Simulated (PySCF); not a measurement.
## Single-point calculation of BCl$_{2}$

- system: BCl$_{2}$, multiplicity 2
- method: UKS-based PBE0, B def2-TZVP, Cl def2-TZVP; non-relativistic Hamiltonian; density fitting (PySCF 2.14.0)

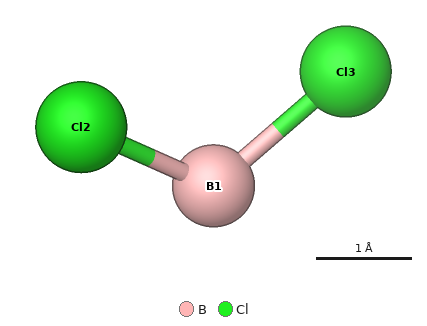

Fig. 1: The input geometry (ball-and-stick view, seen at an oblique angle; atoms are numbered from 1 in the order of the input). Bond lengths as drawn: B–Cl 1.84 Å.

Summary:

| quantity | value |
| --- | --- |
| outcome | converged |
| SCF energy | −944.935237 hartree |
| hardware | 4 threads of AMD EPYC (Zen 3), 32 GiB of memory available, shared host |
| wall time | 4.7 s (CPU time 19 s) |
| peak memory | 0.33 GiB |

The input:
```python
from pyscf import gto, scf, dft
mol = gto.M(atom='''
B      0.000000     0.000000     0.000000
Cl     1.507200     0.000000     1.055400
Cl    -1.507200     0.000000     1.055400''',
    basis={'B': 'def2-TZVP', 'Cl': 'def2-TZVP'},
    charge=0, spin=1)
mf = dft.UKS(mol, xc='PBE0')
mf.grids.atom_grid = (50, 194)
aux = {'B': 'def2-universal-JKFIT', 'Cl': 'def2-universal-JKFIT'}
mf = mf.density_fit(auxbasis=aux)
mf.conv_tol = 1e-08
mf.diis_space = 10
mf.max_cycle = 60
mf.init_guess = 'minao'
mf.verbose = 4
mf.kernel()
```

The script is an equivalent of the set-up of the self-consistent field. The run itself was carried out by a driver, which started from the orbitals of the step before it where there was one and computed the further properties.

Run as:
```bash
OMP_NUM_THREADS=4 python axn.py task.json out
```

The program's output:
```
init E= -945.062519473754
  alpha nocc = 20  HOMO = -0.191366425736145  LUMO = -0.0786256362286224
  beta  nocc = 19  HOMO = -0.356154745683043  LUMO = -0.191366425736145
cycle= 1 E= -944.894863946108  delta_E= 0.168  |g|= 0.23  |ddm|= 1.12
  alpha nocc = 20  HOMO = -0.301003595096611  LUMO = -0.108756513686842
  beta  nocc = 19  HOMO = -0.308474946029468  LUMO = -0.17361798004141
  HOMO = -0.301003595097  LUMO = -0.173617980041  gap/eV = 3.46634
cycle= 2 E= -944.84018286245  delta_E= 0.0547  |g|= 0.403  |ddm|= 0.581
  alpha nocc = 20  HOMO = -0.275477141779284  LUMO = -0.0652262109472588
  beta  nocc = 19  HOMO = -0.333383755629139  LUMO = -0.126369672881253
  HOMO = -0.275477141779  LUMO = -0.126369672881  gap/eV = 4.05742
cycle= 3 E= -944.934687126994  delta_E= -0.0945  |g|= 0.0224  |ddm|= 0.287
  alpha nocc = 20  HOMO = -0.279662896364247  LUMO = -0.0642791052244647
  beta  nocc = 19  HOMO = -0.33771059726307  LUMO = -0.119671474487596
  HOMO = -0.279662896364  LUMO = -0.119671474488  gap/eV = 4.35359
cycle= 4 E= -944.93512961888  delta_E= -0.000442  |g|= 0.0103  |ddm|= 0.0363
  alpha nocc = 20  HOMO = -0.279481506604149  LUMO = -0.0618419502209377
  beta  nocc = 19  HOMO = -0.3354277758574  LUMO = -0.115581370823726
  HOMO = -0.279481506604  LUMO = -0.115581370824  gap/eV = 4.45995
cycle= 5 E= -944.935218025634  delta_E= -8.84e-05  |g|= 0.00423  |ddm|= 0.0167
  alpha nocc = 20  HOMO = -0.280640795882857  LUMO = -0.0621459422045625
  beta  nocc = 19  HOMO = -0.335824426151575  LUMO = -0.115042247630143
  HOMO = -0.280640795883  LUMO = -0.11504224763  gap/eV = 4.50617
cycle= 6 E= -944.935235484792  delta_E= -1.75e-05  |g|= 0.000805  |ddm|= 0.00757
  alpha nocc = 20  HOMO = -0.280638217486619  LUMO = -0.0619709238177073
  beta  nocc = 19  HOMO = -0.335714459126348  LUMO = -0.114868557675646
  HOMO = -0.280638217487  LUMO = -0.114868557676  gap/eV = 4.51082
cycle= 7 E= -944.935236675166  delta_E= -1.19e-06  |g|= 0.000417  |ddm|= 0.00199
  alpha nocc = 20  HOMO = -0.280651231516956  LUMO = -0.0619578829690219
  beta  nocc = 19  HOMO = -0.335755397716087  LUMO = -0.114854319754649
  HOMO = -0.280651231517  LUMO = -0.114854319755  gap/eV = 4.51156
cycle= 8 E= -944.935236838992  delta_E= -1.64e-07  |g|= 0.000114  |ddm|= 0.00059
  alpha nocc = 20  HOMO = -0.280659919504899  LUMO = -0.0619373889693726
  beta  nocc = 19  HOMO = -0.335763525693407  LUMO = -0.114850206661046
  HOMO = -0.280659919505  LUMO = -0.114850206661  gap/eV = 4.51191
cycle= 9 E= -944.9352368554  delta_E= -1.64e-08  |g|= 1.85e-05  |ddm|= 0.000225
  alpha nocc = 20  HOMO = -0.280653976617206  LUMO = -0.0619269470137276
  beta  nocc = 19  HOMO = -0.335758487146951  LUMO = -0.114843002709705
  HOMO = -0.280653976617  LUMO = -0.11484300271  gap/eV = 4.51195
cycle= 10 E= -944.935236855931  delta_E= -5.31e-10  |g|= 5e-06  |ddm|= 4.03e-05
  alpha nocc = 20  HOMO = -0.280656227160343  LUMO = -0.061928465091512
  beta  nocc = 19  HOMO = -0.335759628584745  LUMO = -0.11484570964107
  HOMO = -0.28065622716  LUMO = -0.114845709641  gap/eV = 4.51193
```

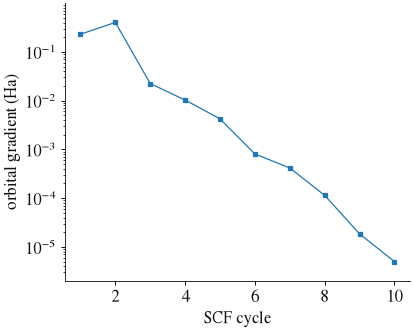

Fig. 2: Convergence of the self-consistent field: orbital gradient against the SCF cycle. The residual falls almost steadily, with no more than small rises.

```
Extra cycle  E= -944.935236855962  delta_E= -3.12e-11  |g|= 3.66e-06  |ddm|= 9.26e-06
converged SCF energy = -944.935236855962  <S^2> = 0.75395678  2S+1 = 2.0039529
```
